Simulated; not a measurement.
**Energy and gradient calculation of C2H4F2**

The run: energy and gradient calculation of C2H4F2. Method and program: B2PLYP/x2c-SVPall, RKS, sfX2C.

A bond length was changed on purpose from its optimised value. Figures and captions count atoms from 1; the log counts them from 0 in places.

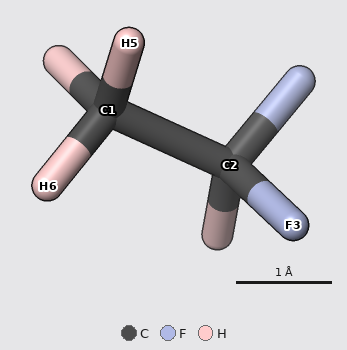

Figure 1. The input geometry (stick view, seen at a tilt; atoms are numbered from 1 in the order of the input).

Input file:
```yaml
crystal:
  periodic: [false, false, false]
  atoms:
    - symbol: C
      position_ang: [0.025322, 0.732206, -0.103081]
    - symbol: C
      position_ang: [-0.029978, -0.763594, -0.134581]
    - symbol: F
      position_ang: [0.947522, -1.288794, 0.652719]
    - symbol: F
      position_ang: [0.168200, -1.172100, -1.271900]
    - symbol: H
      position_ang: [1.003422, 1.066506, -0.451781]
    - symbol: H
      position_ang: [-0.135178, 1.087406, 0.915419]
    - symbol: H
      position_ang: [-0.748978, 1.145206, -0.750381]
    - symbol: H
      position_ang: [-0.984078, -1.181794, 0.203119]
basis:
  gaussian:
    orbitals: x2c-SVPall.json
magnetization:
  spin_polarized: false
output:
  forces: true
hamiltonian:
  xc: {name: B2PLYP}
```

Machine: 1 thread of Arm Neoverse V1, 24 GiB of memory available, shared host.

Launch command:
```bash
dft run run.yaml --threads 1 --pin off --max-ram 2610MiB --events-out events.jsonl --progress --plain --runs-dir runs
```

What the program printed:
```
Functional definition: B2PLYP
  name "B2PLYP"
  parameter a = 0.53
  parameter c = 0.27
  exchange = (1 - a)*b88_x + a*exact_x
  correlation = (1 - c)*lyp_c + c*(mp2_os + mp2_ss)
756 factors; integrals over basis functions are off by at most 1.3e-3 eV
mean field evaluation 1: about -7557.2379 eV, gradient 3.6e1 eV
mean field evaluation 2: about -7557.6899 eV, gradient 3.6e1 eV
mean field evaluation 4: about -7560.1590 eV, gradient 2.6e0 eV
mean field evaluation 8: about -7560.1795 eV, gradient 1.6e-1 eV
mean field evaluation 16: about -7560.1796 eV, gradient 2.5e-5 eV
mean field -7560.17957021 eV, -277.8314747316 hartree, gradient 3.0e-6 eV, S^2 0.000000; 0 other end points of the search recorded, 0 dependent functions left out
4 core orbitals not correlated: weight in the atoms' cores, before any rotation towards them, 1.000 or more for the frozen orbitals, at most 0.000 for the correlated occupied ones
reference -7560.17967834 eV, -277.8314787051 hartree; 13, 13 occupied and 59, 59 virtual orbitals, 756 factors
second order -20.91039906 eV of doubles, -0.00000000 eV of singles
the calculation of the forces begins
Total energy: -7565.82548609 eV, -278.0389583129 hartree
Relativity: scalar
Atom 0 at     0.025322     0.732206    -0.103081 Å, force    -0.158119     0.261073     0.554111 eV/Å
Atom 1 at    -0.029978    -0.763594    -0.134581 Å, force    -1.221327     2.076406     5.582441 eV/Å
Atom 2 at     0.947522    -1.288794     0.652719 Å, force     0.468799    -0.098450     0.860784 eV/Å
Atom 3 at     0.168200    -1.172100    -1.271900 Å, force     1.280628    -2.660388    -7.566408 eV/Å
Atom 4 at     1.003422     1.066506    -0.451781 Å, force     0.232058     0.029785    -0.086441 eV/Å
Atom 5 at    -0.135178     1.087406     0.915419 Å, force    -0.012723     0.191431     0.197297 eV/Å
Atom 6 at    -0.748978     1.145206    -0.750381 Å, force    -0.175180     0.099605    -0.155763 eV/Å
Atom 7 at    -0.984078    -1.181794     0.203119 Å, force    -0.414136     0.100538     0.613979 eV/Å
Dipole moment:    -0.271502     0.260646    -0.008861 e Å
```

Key numbers:

```tsv
quantity	value
outcome	converged
total energy	−278.038958 hartree
SCF energy	−277.831479 hartree
basis functions	76
largest force	8.122 eV/Å
SCF solution under orbital rotations	stable
dipole moment	1.81 D
wall time	6.9 s
peak memory	0.15 GiB
```
